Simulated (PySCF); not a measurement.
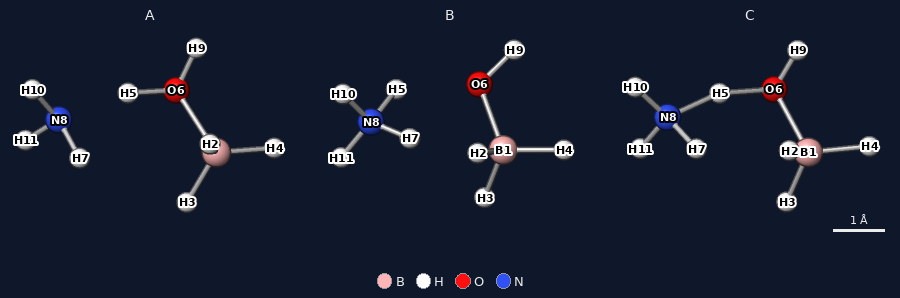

3 geometries from one relaxation of BNH$_{8}$O (started from a transition state, displaced along its imaginary mode), in shuffled order. The picture is a ball-and-stick view, seen at a tilt.

The calculation used RKS PBE0-D4/def2-TZVP, density fitting in PySCF. 

> Put them in the order of the run, from the start to the converged end.

B, C, A. They are steps 0, 10, 51, at +27.1 kcal/mol, +6.23 kcal/mol relative to the last. Over 51 geometry steps the energy falls by 27.1 kcal/mol. The largest move after the best rigid fit is that of H7, 0.72 Å. By element the largest moves are H 0.72 Å, B 0.27 Å, N 0.25 Å, O 0.14 Å. Near-neighbour distances that change, for instance: H5–O6 1.683 → 1.023 Å, H5–N8 1.121 → 1.617 Å, H7–N8 0.915 → 1.016 Å, B1–O6 1.547 → 1.621 Å. New bonds form, among them: H5–O6 (1.68 → 1.02 Å). Bonds break, among them: H5–N8 (1.12 → 1.62 Å). Bond angles that change, for instance: H2–B1–H4 104.2° → 113.5°, H7–N8–H11 114.6° → 107.8°, H4–B1–O6 112.2° → 105.5°. Among other motions, groups turn about B1–O6 by about 40°.

Time and hardware: the PBE0-D4/def2-TZVP run behind this (11 atoms in its input) needed 4.8 min of wall time on 4 threads of AMD EPYC 7B13. The host was shared with other jobs.
